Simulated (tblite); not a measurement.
Run report: C7H14O, geometry relaxation

- system: C7H14O
- method: GFN2-xTB geometry optimisation, gas phase (tblite 0.8.0)

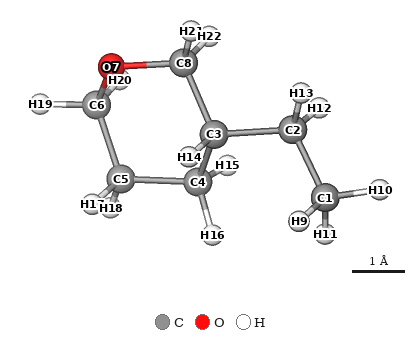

The input geometry (ball-and-stick view, seen at a tilt; atoms are numbered from 1 in the order of the input). Bond lengths as drawn: C–C 1.51 to 1.55 Å, C–H 1.09 to 1.11 Å and C–O 1.42 Å.

Input file
```
{"job": {"xc": "GFN2-xTB", "basis": "xTB", "kind": "relax"}, "charge": 0, "multiplicity": 1}
C     -2.712900     0.523500     0.360700
C     -1.721600    -0.611100     0.302700
C     -0.249300    -0.160800     0.474100
C      0.198400     0.780400    -0.671100
C      1.689300     1.075200    -0.541400
C      2.490800    -0.206700    -0.413100
O      2.034800    -0.965500     0.698900
C      0.680000    -1.369000     0.553200
H     -2.596700     1.113300     1.276700
H     -3.745700     0.127700     0.350900
H     -2.617900     1.190800    -0.501000
H     -1.843700    -1.164100    -0.629600
H     -1.965100    -1.318900     1.127400
H     -0.157300     0.398800     1.410400
H     -0.003600     0.310900    -1.631600
H     -0.361400     1.716500    -0.628500
H      1.853500     1.703500     0.342500
H      2.027800     1.642000    -1.419900
H      3.549500     0.035500    -0.232000
H      2.443600    -0.813000    -1.314500
H      0.414400    -1.982200     1.422800
H      0.582800    -2.007500    -0.338700
```

The first line tells a small driver script what to run in tblite; the rest is the geometry in Å.

Machine: 1 CPU thread, shared host.

Launched with:
```bash
OMP_NUM_THREADS=1 python <driver script> task.json out
```

The program's output
```
step      E/eV     max force
  0    -713.11176    0.967
  1    -713.15047    0.292
  2    -713.15678    0.263
  3    -713.16630    0.157
  4    -713.17039    0.147
  5    -713.17436    0.099
  6    -713.17599    0.093
  7    -713.17690    0.072
  8    -713.17761    0.058
  9    -713.17843    0.064
 10    -713.17923    0.077
 11    -713.17998    0.068
 12    -713.18065    0.063
 13    -713.18121    0.056
 14    -713.18160    0.043
 15    -713.18186    0.041
 16    -713.18206    0.028
 17    -713.18206    0.028
 18    -713.18215    0.023
 19    -713.18234    0.020
 20    -713.18240    0.019
 21    -713.18256    0.019
 22    -713.18265    0.019
 23    -713.18277    0.023
 24    -713.18288    0.020
 25    -713.18300    0.024
 26    -713.18312    0.024
 27    -713.18323    0.025
 28    -713.18337    0.026
 29    -713.18350    0.024
 30    -713.18360    0.019
 31    -713.18367    0.019
 32    -713.18373    0.018
 33    -713.18379    0.020
 34    -713.18385    0.020
 35    -713.18390    0.015
 36    -713.18393    0.013
 37    -713.18396    0.012
 38    -713.18398    0.012
 39    -713.18401    0.015
 40    -713.18404    0.013
 41    -713.18408    0.016
 42    -713.18411    0.013
 43    -713.18412    0.007
 44    -713.18414    0.007
 45    -713.18415    0.008
 46    -713.18417    0.011
 47    -713.18419    0.013
 48    -713.18423    0.013
 49    -713.18426    0.012
 50    -713.18429    0.017
 51    -713.18434    0.022
 52    -713.18441    0.025
 53    -713.18448    0.021
 54    -713.18455    0.017
 55    -713.18460    0.016
 56    -713.18465    0.015
 57    -713.18469    0.012
 58    -713.18471    0.012
 59    -713.18473    0.010
 60    -713.18475    0.011
 61    -713.18477    0.009
 62    -713.18479    0.007
 63    -713.18480    0.008
 64    -713.18481    0.009
 65    -713.18483    0.013
 66    -713.18485    0.012
 67    -713.18486    0.008
 68    -713.18487    0.007
 69    -713.18488    0.007
 70    -713.18489    0.006
 71    -713.18489    0.004
 72    -713.18490    0.005
 73    -713.18490    0.005
 74    -713.18491    0.006
 75    -713.18492    0.007
 76    -713.18492    0.007
 77    -713.18493    0.008
 78    -713.18494    0.010
 79    -713.18495    0.008
 80    -713.18496    0.007
 81    -713.18497    0.005
 82    -713.18497    0.005
 83    -713.18498    0.005
 84    -713.18499    0.006
 85    -713.18499    0.006
 86    -713.18500    0.005
 87    -713.18500    0.005
 88    -713.18501    0.005
 89    -713.18501    0.005
 90    -713.18502    0.005
 91    -713.18502    0.004
 92    -713.18503    0.004
 93    -713.18503    0.004
```

Trajectory as extended XYZ (Å, eV, eV/Å), 12 frames, from step=0 to step=93
```
22
Properties=species:S:1:pos:R:3:forces:R:3 step=0 energy=-713.11176
C    -2.7129    0.5235    0.3607   -0.7820   0.3970  -0.0370
C    -1.7216   -0.6111    0.3027    0.4270  -0.5470   0.6730
C    -0.2493   -0.1608    0.4741   -0.6000   0.3160  -0.4790
C     0.1984    0.7804   -0.6711   -0.0950  -0.3040   0.3670
C     1.6893    1.0752   -0.5414   -0.0740   0.5510  -0.2960
C     2.4908   -0.2067   -0.4131    0.1570   0.0070   0.6700
O     2.0348   -0.9655    0.6989   -0.0030  -0.1800  -0.0490
C     0.6800   -1.3690    0.5532    0.3110   0.1030  -0.0670
H    -2.5967    1.1133    1.2767    0.0360  -0.1370  -0.2230
H    -3.7457    0.1277    0.3509    0.4820   0.1630   0.0090
H    -2.6179    1.1908   -0.5010    0.0270  -0.1070   0.1940
H    -1.8437   -1.1641   -0.6296    0.1040   0.0450  -0.0670
H    -1.9651   -1.3189    1.1274    0.2120   0.3130  -0.4040
H    -0.1573    0.3988    1.4104   -0.0140  -0.0550   0.0390
H    -0.0036    0.3109   -1.6316   -0.0160  -0.1320  -0.1100
H    -0.3614    1.7165   -0.6285    0.0020  -0.0570   0.0160
H     1.8535    1.7035    0.3425    0.0360  -0.1780  -0.0710
H     2.0278    1.6420   -1.4199   -0.0010  -0.1060   0.1520
H     3.5495    0.0355   -0.2320   -0.2380  -0.1740   0.1510
H     2.4436   -0.8130   -1.3145   -0.1870  -0.1490  -0.3630
H     0.4144   -1.9822    1.4228    0.2670   0.1250  -0.0140
H     0.5828   -2.0075   -0.3387   -0.0510   0.1050  -0.0940
22
Properties=species:S:1:pos:R:3:forces:R:3 step=8 energy=-713.17761
C    -2.7233    0.5275    0.3614    0.0160  -0.0120   0.0050
C    -1.7113   -0.6148    0.3129   -0.0240   0.0200  -0.0010
C    -0.2602   -0.1483    0.4675   -0.0350   0.0140   0.0240
C     0.1912    0.7719   -0.6712   -0.0210  -0.0170   0.0160
C     1.6822    1.0818   -0.5422   -0.0180   0.0240   0.0070
C     2.4830   -0.2097   -0.3981   -0.0100  -0.0080   0.0110
O     2.0322   -0.9769    0.6924    0.0180  -0.0260   0.0320
C     0.6850   -1.3559    0.5429   -0.0060   0.0180   0.0140
H    -2.5941    1.1134    1.2697   -0.0010  -0.0200  -0.0200
H    -3.7371    0.1307    0.3514    0.0420   0.0080   0.0010
H    -2.6121    1.1890   -0.4946    0.0000  -0.0230   0.0210
H    -1.8218   -1.1544   -0.6317    0.0220   0.0140   0.0190
H    -1.9365   -1.3157    1.1214    0.0200  -0.0010  -0.0260
H    -0.1667    0.3981    1.4125    0.0120   0.0280  -0.0020
H    -0.0047    0.2874   -1.6323    0.0220  -0.0180   0.0300
H    -0.3734    1.7056   -0.6377    0.0050  -0.0260  -0.0520
H     1.8523    1.6943    0.3448   -0.0200   0.0150   0.0220
H     2.0310    1.6335   -1.4151    0.0240   0.0280  -0.0210
H     3.5337    0.0051   -0.1927    0.0160  -0.0120  -0.0310
H     2.4095   -0.8029   -1.3236    0.0030   0.0060  -0.0260
H     0.4584   -1.9628    1.4225   -0.0310  -0.0360  -0.0280
H     0.5724   -1.9775   -0.3611   -0.0330   0.0210   0.0050
22
Properties=species:S:1:pos:R:3:forces:R:3 step=16 energy=-713.18206
C    -2.7199    0.5253    0.3643    0.0030  -0.0030   0.0070
C    -1.7050   -0.6116    0.3171   -0.0200   0.0040  -0.0050
C    -0.2589   -0.1374    0.4777   -0.0160  -0.0090   0.0020
C     0.1927    0.7676   -0.6724   -0.0080  -0.0120   0.0030
C     1.6808    1.0854   -0.5359   -0.0050   0.0080   0.0060
C     2.4787   -0.2098   -0.3961    0.0070  -0.0020  -0.0110
O     2.0308   -0.9844    0.6914    0.0040   0.0060   0.0050
C     0.6796   -1.3495    0.5459   -0.0010  -0.0090  -0.0090
H    -2.5911    1.1112    1.2717   -0.0140  -0.0010  -0.0010
H    -3.7318    0.1262    0.3530    0.0120   0.0050   0.0040
H    -2.6073    1.1850   -0.4924   -0.0100  -0.0060   0.0160
H    -1.8042   -1.1455   -0.6312    0.0020   0.0010  -0.0020
H    -1.9271   -1.3224    1.1171   -0.0030   0.0140   0.0040
H    -0.1653    0.4167    1.4181    0.0100   0.0010  -0.0060
H     0.0098    0.2583   -1.6227    0.0200  -0.0070   0.0010
H    -0.3804    1.6960   -0.6688    0.0090  -0.0080  -0.0180
H     1.8410    1.6988    0.3523    0.0060  -0.0060   0.0260
H     2.0351    1.6394   -1.4060    0.0070   0.0120  -0.0070
H     3.5333   -0.0058   -0.2013    0.0110   0.0190   0.0090
H     2.3983   -0.7936   -1.3272   -0.0140  -0.0170  -0.0140
H     0.4475   -1.9751    1.4108   -0.0070   0.0190   0.0170
H     0.5529   -1.9552   -0.3663    0.0060  -0.0080  -0.0260
22
Properties=species:S:1:pos:R:3:forces:R:3 step=25 energy=-713.18300
C    -2.7230    0.5264    0.3676    0.0040  -0.0020   0.0030
C    -1.7072   -0.6095    0.3177   -0.0070   0.0030  -0.0040
C    -0.2592   -0.1380    0.4734   -0.0100  -0.0060   0.0110
C     0.1957    0.7645   -0.6766   -0.0140  -0.0090  -0.0010
C     1.6817    1.0861   -0.5331   -0.0040   0.0070   0.0040
C     2.4791   -0.2092   -0.3981    0.0090  -0.0010  -0.0030
O     2.0309   -0.9828    0.6900    0.0020   0.0020   0.0050
C     0.6800   -1.3495    0.5425   -0.0010  -0.0080   0.0070
H    -2.5972    1.1109    1.2764    0.0000  -0.0030  -0.0030
H    -3.7340    0.1249    0.3561    0.0090   0.0040  -0.0020
H    -2.6127    1.1880   -0.4876   -0.0060   0.0000   0.0100
H    -1.8081   -1.1445   -0.6299   -0.0070   0.0020   0.0000
H    -1.9305   -1.3179    1.1196    0.0170   0.0040  -0.0030
H    -0.1608    0.4145    1.4140   -0.0010   0.0200  -0.0020
H     0.0244    0.2489   -1.6255   -0.0010  -0.0010  -0.0100
H    -0.3796    1.6909   -0.6823   -0.0070   0.0000  -0.0160
H     1.8422    1.6903    0.3615   -0.0150   0.0100   0.0120
H     2.0357    1.6472   -1.3988    0.0160   0.0080  -0.0010
H     3.5327   -0.0011   -0.2030    0.0220  -0.0100   0.0010
H     2.3961   -0.7947   -1.3281    0.0030   0.0000  -0.0140
H     0.4461   -1.9676    1.4118   -0.0010  -0.0190   0.0060
H     0.5572   -1.9584   -0.3686   -0.0070  -0.0010  -0.0010
22
Properties=species:S:1:pos:R:3:forces:R:3 step=33 energy=-713.18379
C    -2.7259    0.5281    0.3733    0.0040  -0.0020   0.0020
C    -1.7084   -0.6067    0.3181   -0.0060   0.0050  -0.0020
C    -0.2590   -0.1370    0.4685   -0.0090  -0.0030   0.0040
C     0.1993    0.7589   -0.6857   -0.0180  -0.0080  -0.0050
C     1.6828    1.0877   -0.5287   -0.0100   0.0010   0.0000
C     2.4813   -0.2079   -0.3990   -0.0020  -0.0050   0.0060
O     2.0314   -0.9834    0.6877    0.0040  -0.0090   0.0070
C     0.6798   -1.3499    0.5423    0.0020   0.0030  -0.0040
H    -2.6020    1.1095    1.2843    0.0050  -0.0070  -0.0020
H    -3.7358    0.1240    0.3598    0.0080   0.0030   0.0050
H    -2.6198    1.1942   -0.4790    0.0090  -0.0040   0.0070
H    -1.8164   -1.1419   -0.6288    0.0060   0.0020   0.0060
H    -1.9260   -1.3142    1.1225    0.0050   0.0020  -0.0120
H    -0.1595    0.4224    1.4052    0.0000   0.0030  -0.0010
H     0.0392    0.2358   -1.6322    0.0050  -0.0130  -0.0130
H    -0.3827    1.6809   -0.7064    0.0020   0.0090   0.0040
H     1.8310    1.6841    0.3736   -0.0010   0.0030   0.0040
H     2.0431    1.6590   -1.3851    0.0060   0.0020  -0.0060
H     3.5366   -0.0048   -0.2048    0.0000   0.0030   0.0100
H     2.3971   -0.7900   -1.3313   -0.0030   0.0030  -0.0040
H     0.4470   -1.9689    1.4123    0.0000   0.0110  -0.0050
H     0.5563   -1.9606   -0.3676   -0.0080   0.0010  -0.0020
22
Properties=species:S:1:pos:R:3:forces:R:3 step=42 energy=-713.18411
C    -2.7240    0.5281    0.3781    0.0010  -0.0010   0.0030
C    -1.7079   -0.6067    0.3176   -0.0030   0.0020  -0.0020
C    -0.2594   -0.1351    0.4652   -0.0030  -0.0090   0.0030
C     0.1990    0.7560   -0.6926   -0.0060  -0.0060   0.0040
C     1.6807    1.0875   -0.5273    0.0000   0.0040  -0.0010
C     2.4808   -0.2070   -0.3971    0.0000  -0.0040   0.0040
O     2.0300   -0.9863    0.6863    0.0010  -0.0020   0.0070
C     0.6774   -1.3489    0.5412    0.0030  -0.0020  -0.0020
H    -2.5977    1.1055    1.2912    0.0020  -0.0020   0.0000
H    -3.7342    0.1254    0.3647    0.0000   0.0050  -0.0010
H    -2.6158    1.1968   -0.4718   -0.0030   0.0000   0.0060
H    -1.8163   -1.1402   -0.6301   -0.0010   0.0040   0.0010
H    -1.9228   -1.3167    1.1203    0.0030   0.0030  -0.0050
H    -0.1582    0.4278    1.3997   -0.0050  -0.0010  -0.0040
H     0.0461    0.2269   -1.6374   -0.0030   0.0000  -0.0020
H    -0.3841    1.6773   -0.7200    0.0000  -0.0010  -0.0020
H     1.8221    1.6818    0.3773    0.0030   0.0070   0.0020
H     2.0463    1.6605   -1.3801    0.0020   0.0080  -0.0100
H     3.5350   -0.0024   -0.1986    0.0000   0.0010   0.0020
H     2.3991   -0.7857   -1.3320    0.0060  -0.0040   0.0010
H     0.4429   -1.9650    1.4125    0.0010   0.0030  -0.0050
H     0.5507   -1.9601   -0.3680    0.0020  -0.0030   0.0010
22
Properties=species:S:1:pos:R:3:forces:R:3 step=50 energy=-713.18429
C    -2.7226    0.5293    0.3840    0.0000   0.0010  -0.0010
C    -1.7089   -0.6071    0.3147   -0.0060   0.0010  -0.0040
C    -0.2603   -0.1363    0.4610   -0.0060  -0.0070   0.0040
C     0.1987    0.7528   -0.6979   -0.0040  -0.0060   0.0070
C     1.6795    1.0879   -0.5290    0.0010  -0.0030  -0.0020
C     2.4819   -0.2053   -0.3938    0.0010  -0.0060   0.0030
O     2.0282   -0.9855    0.6881    0.0000   0.0030   0.0090
C     0.6764   -1.3499    0.5399    0.0010   0.0030   0.0030
H    -2.5912    1.1007    1.3002   -0.0070  -0.0020  -0.0010
H    -3.7346    0.1310    0.3696    0.0040  -0.0020   0.0070
H    -2.6145    1.2027   -0.4621    0.0010   0.0050   0.0030
H    -1.8197   -1.1359   -0.6350   -0.0070   0.0010  -0.0020
H    -1.9213   -1.3203    1.1152   -0.0040   0.0020  -0.0070
H    -0.1610    0.4283    1.3947    0.0070  -0.0020  -0.0030
H     0.0485    0.2203   -1.6414    0.0060   0.0050   0.0010
H    -0.3867    1.6725   -0.7297    0.0030  -0.0010   0.0000
H     1.8191    1.6846    0.3746   -0.0100  -0.0030   0.0010
H     2.0451    1.6622   -1.3812    0.0070  -0.0080  -0.0130
H     3.5345    0.0021   -0.1897    0.0010   0.0030   0.0020
H     2.4079   -0.7868   -1.3274   -0.0020   0.0070  -0.0080
H     0.4394   -1.9638    1.4121    0.0080  -0.0010  -0.0040
H     0.5515   -1.9640   -0.3679    0.0050   0.0080   0.0040
22
Properties=species:S:1:pos:R:3:forces:R:3 step=59 energy=-713.18473
C    -2.7209    0.5341    0.3994    0.0000   0.0010   0.0010
C    -1.7138   -0.6067    0.3058   -0.0040   0.0010   0.0010
C    -0.2632   -0.1412    0.4512   -0.0060  -0.0020   0.0040
C     0.1990    0.7427   -0.7105   -0.0050  -0.0020   0.0040
C     1.6767    1.0865   -0.5345    0.0010  -0.0040   0.0000
C     2.4854   -0.2008   -0.3834    0.0040  -0.0070   0.0040
O     2.0254   -0.9794    0.6968   -0.0020  -0.0050   0.0030
C     0.6766   -1.3516    0.5390   -0.0030   0.0030  -0.0010
H    -2.5808    1.0895    1.3240   -0.0050  -0.0020   0.0020
H    -3.7353    0.1422    0.3856    0.0030  -0.0030   0.0000
H    -2.6138    1.2216   -0.4353   -0.0010   0.0000   0.0000
H    -1.8349   -1.1219   -0.6502    0.0070   0.0070  -0.0020
H    -1.9255   -1.3299    1.0972    0.0030  -0.0010   0.0000
H    -0.1642    0.4276    1.3824    0.0040   0.0020  -0.0020
H     0.0576    0.2050   -1.6523    0.0000  -0.0010   0.0040
H    -0.3900    1.6597   -0.7507   -0.0020   0.0020  -0.0040
H     1.8051    1.6908    0.3657    0.0010   0.0040  -0.0060
H     2.0460    1.6536   -1.3901    0.0030   0.0030   0.0000
H     3.5338    0.0147   -0.1671    0.0070   0.0040  -0.0020
H     2.4273   -0.7851   -1.3164   -0.0060  -0.0040   0.0000
H     0.4377   -1.9647    1.4113    0.0000   0.0000  -0.0070
H     0.5614   -1.9676   -0.3685    0.0030   0.0020   0.0030
22
Properties=species:S:1:pos:R:3:forces:R:3 step=67 energy=-713.18486
C    -2.7215    0.5350    0.4047    0.0000  -0.0010   0.0020
C    -1.7141   -0.6051    0.3037   -0.0040   0.0010   0.0000
C    -0.2632   -0.1410    0.4501   -0.0050   0.0050  -0.0030
C     0.1989    0.7402   -0.7135    0.0030   0.0010  -0.0020
C     1.6762    1.0856   -0.5365    0.0020   0.0010  -0.0010
C     2.4862   -0.2005   -0.3793    0.0000   0.0010   0.0000
O     2.0245   -0.9775    0.7014   -0.0040  -0.0020  -0.0030
C     0.6767   -1.3514    0.5385   -0.0070   0.0040   0.0020
H    -2.5821    1.0854    1.3324    0.0020  -0.0020   0.0010
H    -3.7357    0.1423    0.3898    0.0040  -0.0010  -0.0060
H    -2.6149    1.2270   -0.4265   -0.0050  -0.0010   0.0040
H    -1.8348   -1.1129   -0.6563    0.0010  -0.0010   0.0020
H    -1.9257   -1.3336    1.0902    0.0030  -0.0010   0.0000
H    -0.1629    0.4292    1.3803    0.0000  -0.0020   0.0010
H     0.0592    0.1985   -1.6532    0.0020   0.0000  -0.0010
H    -0.3912    1.6563   -0.7589    0.0020  -0.0020   0.0020
H     1.8023    1.6950    0.3606    0.0030  -0.0030   0.0010
H     2.0476    1.6496   -1.3932   -0.0020   0.0000  -0.0040
H     3.5340    0.0180   -0.1622    0.0010  -0.0040   0.0010
H     2.4298   -0.7878   -1.3107    0.0000   0.0010   0.0010
H     0.4349   -1.9668    1.4080    0.0010   0.0000   0.0030
H     0.5653   -1.9661   -0.3704    0.0020   0.0060   0.0010
22
Properties=species:S:1:pos:R:3:forces:R:3 step=76 energy=-713.18492
C    -2.7227    0.5344    0.4078    0.0010  -0.0020   0.0000
C    -1.7142   -0.6042    0.3024   -0.0010   0.0010  -0.0020
C    -0.2637   -0.1395    0.4495   -0.0020   0.0020  -0.0010
C     0.1999    0.7395   -0.7150    0.0010   0.0010  -0.0010
C     1.6772    1.0851   -0.5381    0.0020   0.0020   0.0000
C     2.4867   -0.2009   -0.3777    0.0000   0.0000   0.0000
O     2.0233   -0.9758    0.7037   -0.0020  -0.0050  -0.0040
C     0.6758   -1.3498    0.5388   -0.0040   0.0020   0.0010
H    -2.5837    1.0806    1.3381   -0.0050  -0.0030  -0.0010
H    -3.7361    0.1400    0.3896    0.0010   0.0010   0.0020
H    -2.6173    1.2306   -0.4201    0.0020  -0.0020   0.0040
H    -1.8348   -1.1090   -0.6591    0.0000  -0.0020   0.0010
H    -1.9240   -1.3358    1.0867   -0.0010   0.0020  -0.0030
H    -0.1638    0.4311    1.3794   -0.0010   0.0010  -0.0020
H     0.0617    0.1959   -1.6539   -0.0020   0.0000  -0.0010
H    -0.3905    1.6553   -0.7629    0.0020   0.0020   0.0010
H     1.8036    1.6961    0.3576    0.0010   0.0020   0.0030
H     2.0478    1.6473   -1.3963    0.0040   0.0000  -0.0030
H     3.5344    0.0166   -0.1591    0.0010   0.0020  -0.0030
H     2.4311   -0.7894   -1.3084    0.0020  -0.0020   0.0020
H     0.4331   -1.9662    1.4074    0.0010   0.0000   0.0010
H     0.5659   -1.9626   -0.3715    0.0020  -0.0020   0.0050
22
Properties=species:S:1:pos:R:3:forces:R:3 step=84 energy=-713.18499
C    -2.7251    0.5325    0.4113    0.0020  -0.0020  -0.0020
C    -1.7145   -0.6036    0.3003   -0.0010   0.0000   0.0010
C    -0.2644   -0.1374    0.4481   -0.0010   0.0020  -0.0020
C     0.2013    0.7405   -0.7168    0.0010   0.0000  -0.0010
C     1.6793    1.0846   -0.5400   -0.0010  -0.0010   0.0000
C     2.4877   -0.2019   -0.3766    0.0000   0.0010  -0.0020
O     2.0224   -0.9752    0.7052    0.0020   0.0020  -0.0020
C     0.6747   -1.3479    0.5397    0.0010   0.0020   0.0010
H    -2.5892    1.0725    1.3458   -0.0020  -0.0030  -0.0050
H    -3.7379    0.1367    0.3888    0.0040   0.0020  -0.0020
H    -2.6184    1.2340   -0.4119   -0.0010   0.0010   0.0040
H    -1.8351   -1.1064   -0.6623   -0.0010   0.0050   0.0010
H    -1.9227   -1.3377    1.0826    0.0020  -0.0020   0.0000
H    -0.1664    0.4346    1.3774    0.0030  -0.0020   0.0000
H     0.0628    0.1959   -1.6551   -0.0020   0.0030  -0.0010
H    -0.3875    1.6573   -0.7660    0.0000  -0.0030   0.0010
H     1.8064    1.6978    0.3543   -0.0010  -0.0020  -0.0010
H     2.0513    1.6439   -1.3999   -0.0020  -0.0010   0.0030
H     3.5353    0.0159   -0.1578   -0.0010  -0.0010   0.0020
H     2.4333   -0.7918   -1.3063   -0.0020  -0.0010   0.0000
H     0.4310   -1.9636    1.4086    0.0000   0.0020   0.0010
H     0.5652   -1.9615   -0.3701    0.0000  -0.0020   0.0030
22
Properties=species:S:1:pos:R:3:forces:R:3 step=93 energy=-713.18503
C    -2.7264    0.5313    0.4140    0.0020   0.0000   0.0000
C    -1.7140   -0.6028    0.2986   -0.0010   0.0010  -0.0010
C    -0.2641   -0.1360    0.4465   -0.0010   0.0000   0.0000
C     0.2020    0.7408   -0.7190    0.0000   0.0000   0.0010
C     1.6802    1.0838   -0.5419   -0.0010  -0.0010   0.0000
C     2.4880   -0.2028   -0.3763    0.0000   0.0010  -0.0010
O     2.0222   -0.9745    0.7063    0.0000   0.0030   0.0000
C     0.6744   -1.3467    0.5411    0.0000   0.0000   0.0010
H    -2.5945    1.0655    1.3522    0.0000  -0.0020  -0.0010
H    -3.7385    0.1340    0.3857    0.0030   0.0020  -0.0010
H    -2.6185    1.2386   -0.4041    0.0010  -0.0010   0.0020
H    -1.8353   -1.1016   -0.6660    0.0020   0.0000   0.0010
H    -1.9204   -1.3403    1.0783   -0.0020   0.0010  -0.0020
H    -0.1658    0.4368    1.3753   -0.0020   0.0000  -0.0020
H     0.0623    0.1971   -1.6577    0.0020  -0.0010   0.0030
H    -0.3863    1.6581   -0.7676    0.0000  -0.0010   0.0000
H     1.8068    1.6977    0.3521    0.0000  -0.0010  -0.0020
H     2.0531    1.6421   -1.4018   -0.0010   0.0000   0.0020
H     3.5354    0.0151   -0.1565    0.0000  -0.0010  -0.0030
H     2.4340   -0.7943   -1.3052    0.0000   0.0010   0.0000
H     0.4299   -1.9593    1.4119    0.0010  -0.0010   0.0010
H     0.5650   -1.9633   -0.3666   -0.0010   0.0000   0.0010
```

Summary

| quantity | value |
| --- | --- |
| outcome | converged |
| total energy | −713.1850 eV |
| peak memory | 0.19 GiB |

The GFN2-xTB geometry optimisation behind this (22 atoms in its input) took 0.46 s of wall time on one thread of Arm Neoverse V2. The machine was shared with other jobs.
